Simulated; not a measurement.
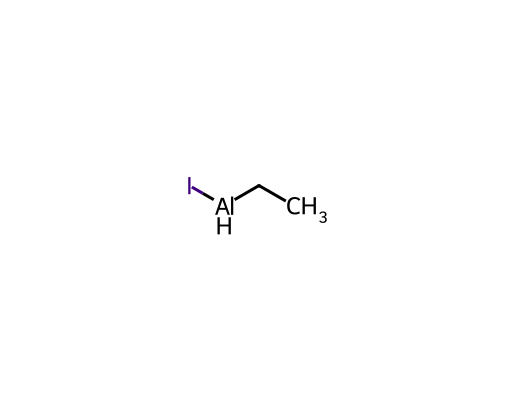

The drawing above gives the connectivity. The computed structure is the end point of a PBE-D4/def2-SVP optimisation. No frequency run is at hand to confirm it as a minimum.

What does the molecule look like in three dimensions?

The molecule is C2H6AlI. Its SMILES string is `C[CH2][AlH][I]`. Coordination: 2 C tetrahedral; 1 Al trigonal planar.

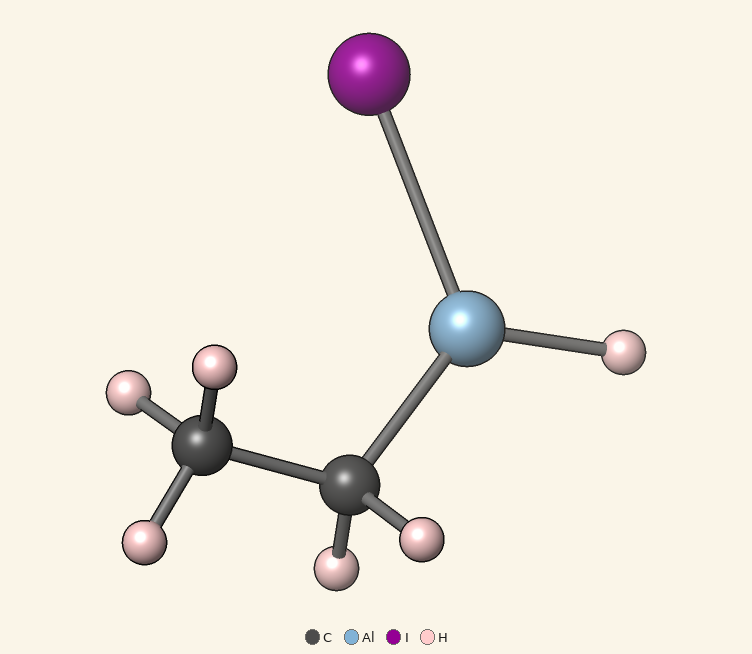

Time and hardware: the run behind this (10 atoms in its input) took 24 s on 4 threads of Arm Neoverse V1. The host was shared, so the time is rough. The program was a development build.
